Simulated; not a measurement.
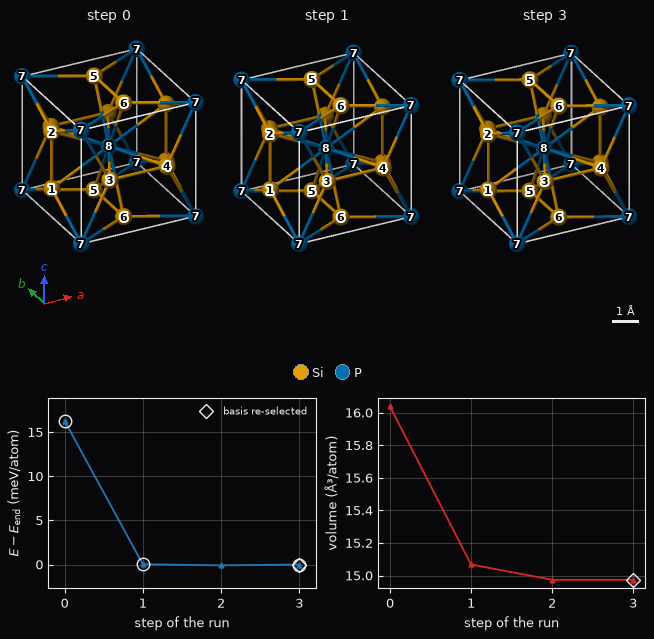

Frames of a relaxation of crystalline Si₃P (built on the A15_223 type) (coarse preliminary run), marked on the history of the run. A ball-and-stick model of the cell of the calculation, seen from a free direction.

Case: A15 type (Pm-3n, No. 223).

Method: DFT PBE, scalar-relativistic, plane waves, PAW. Settings: plane-wave cutoff 420 eV; k-point mesh 4 × 4 × 4; occupations gaussian; smearing width 0.1 eV; no spin polarisation; cell and atoms relaxed; force threshold 0.04 eV/Å; at most 70 steps.

### What happens along the run?

After 2 accepted moves (3 points after the start) the energy has fallen by 16.3 meV per atom. All forces vanish by symmetry, so only the cell relaxes. The pressure goes from −4.67 to 0.03 GPa. The SCF was repeated once at an unchanged geometry on a basis and grid sized afresh for the cell, which shifted the energy by 0.1 meV per atom at most. No atom moves by more than 0.005 Å relative to the cell. Cell: a = b = c 5.044 → 4.930 Å (−2.3 %). Volume −6.6 %. Among the contacts that change: Si1–P7 2.820 → 2.756 Å, Si1–Si2 2.522 → 2.465 Å. The space group stays Pm-3n (No. 223). From step 0 to 1: volume −6.0 %, energy −16.2 meV per atom. From step 1 to 3: volume −0.6 %, energy 0.0 meV per atom.

```json
{"step": "0", "E − E(0), meV/atom": "0.00", "pressure, GPa": "-4.67", "volume, Å³/atom": "16.039", "note": ""}
{"step": "1", "E − E(0), meV/atom": "-16.24", "pressure, GPa": "-0.44", "volume, Å³/atom": "15.068", "note": ""}
{"step": "2", "E − E(0), meV/atom": "-16.37", "pressure, GPa": "0.05", "volume, Å³/atom": "14.974", "note": ""}
{"step": "3", "E − E(0), meV/atom": "-16.28", "pressure, GPa": "0.03", "volume, Å³/atom": "14.974", "note": "same geometry, new basis"}
```

The PBE cell relaxation behind this (8 atoms in its input) took 7.5 s (wall time) on one thread of Arm Neoverse V2, with a peak memory of 0.35 GiB. Launch command: `dft run input.yaml --threads 1 --pin off --max-ram 2560MiB --backend cpu --events-out ev --progress --plain --runs-dir out`. The host was shared with other jobs. The program was a development build.
